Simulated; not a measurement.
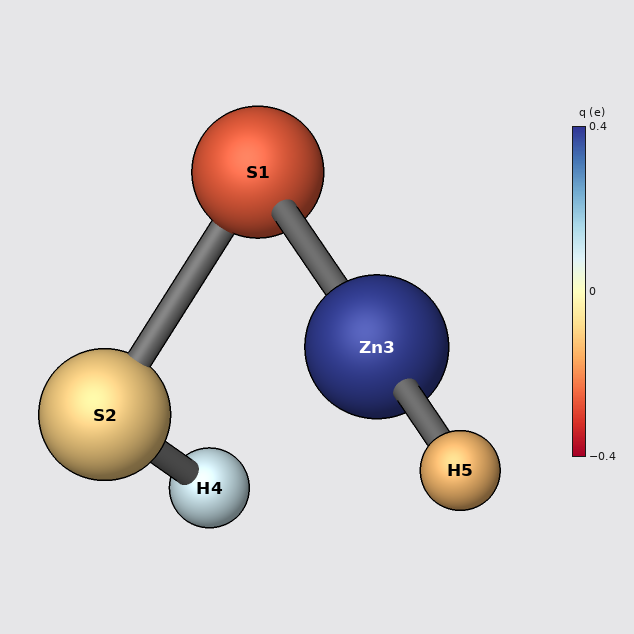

Atoms are coloured by their Mulliken charges. The geometry was computed by an optimisation with PBE-D4/def2-SVP. No frequency run is at hand to confirm it as a minimum. Method: RKS PBE-D4/def2-SVP.

> Which atom carries the highest charge (most positive or least negative)?

Zn3 (0.39 e).

> And the lowest?

S1 (−0.26 e).

List the Mulliken charges.

```tsv
atom	value (e)
S1	−0.26
S2	−0.10
Zn3	0.39
H4	0.10
H5	−0.13
```

Mulliken values depend strongly on the basis set and can even reverse the polarity of a bond.

The run behind this (5 atoms in its input) took 13 s of wall time on 2 threads of Arm Neoverse V2. The host was shared, and the program was a development build.
